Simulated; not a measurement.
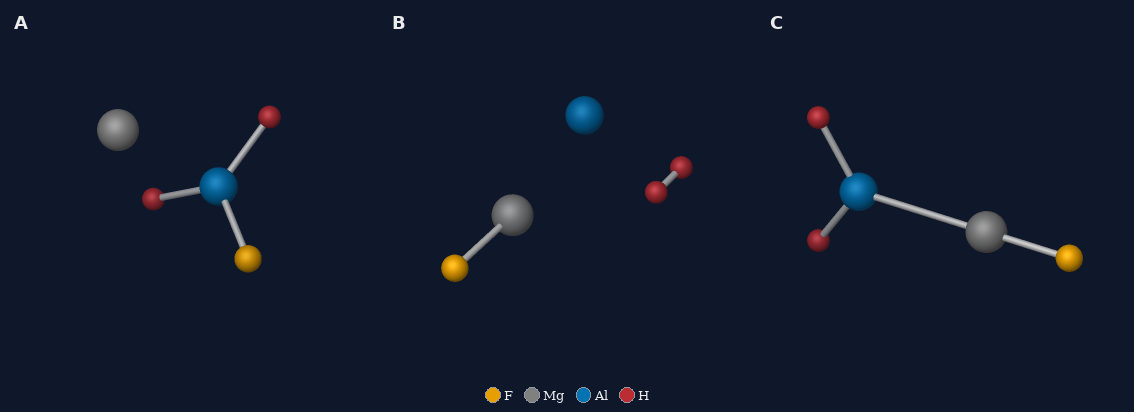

3 stationary structures of one formula. Geometries: PBE0-D4/def2-TZVP. Electronic energies: r2SCAN-D4/def2-TZVPP, without zero-point energy. No frequency run is at hand to confirm each as a minimum.

### Rank them by energy, lowest first.

A is lowest (Cs); C lies 5.2 kcal/mol above it, B lies 36.4 kcal/mol above it.

Timing: 3 timed runs behind this (r2SCAN-D4/def2-TZVPP; inputs of 5 atoms) took 2.1 to 2.7 s of wall time each, on 2 threads of Arm Neoverse V1. The hosts were shared with other jobs. The program was a development build.
